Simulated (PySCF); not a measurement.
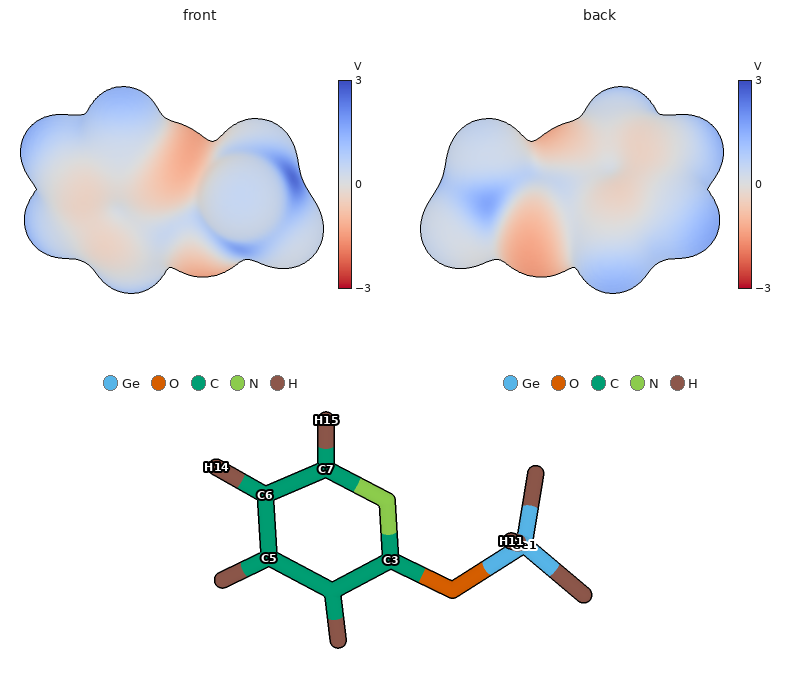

C5H7GeNO (SMILES [GeH3][O]c1ccccn1). The molecular electrostatic potential painted on the density surface at 0.004 e/bohr³, seen from the front and from behind; the colour scale runs from red (negative) to blue (positive). The bare structure is drawn below in the same view.

Geometry: PBE0-D3(BJ)/def2-SVP.

Method: PBE0/def2-SVPD, SCF density, gas phase (PySCF).

```xyz
15

Ge   -2.6793    0.1835   -0.0161
O    -1.2865   -0.6363   -0.8782
C    -0.0706   -0.2915   -0.4723
C     1.0646   -0.8619   -1.0755
C     2.3086   -0.4663   -0.6122
C     2.3973    0.4717    0.4232
C     1.2130    0.9725    0.9479
N     0.0107    0.5988    0.5093
H    -3.8565   -0.4658   -0.7620
H    -2.6831   -0.2024    1.4667
H    -2.6348    1.6956   -0.2606
H     0.9394   -1.5882   -1.8792
H     3.2146   -0.8870   -1.0559
H     3.3615    0.8035    0.8108
H     1.2259    1.7087    1.7591
```

Question: Where is the surface potential most negative and most positive?

Answer: The most negative region (about −1.4 V) lies over O2, the most positive (about +2.2 V) over Ge1. O2 is a likely acceptor of a hydrogen bond.

Cost: the TDDFT PBE0/def2-SVPD run behind this (15 atoms in its input) took 2.6 min of wall time on one thread of Intel Xeon at 2.5 GHz, with a peak memory of 1 GiB. The host was shared with other jobs, which can slow a run.
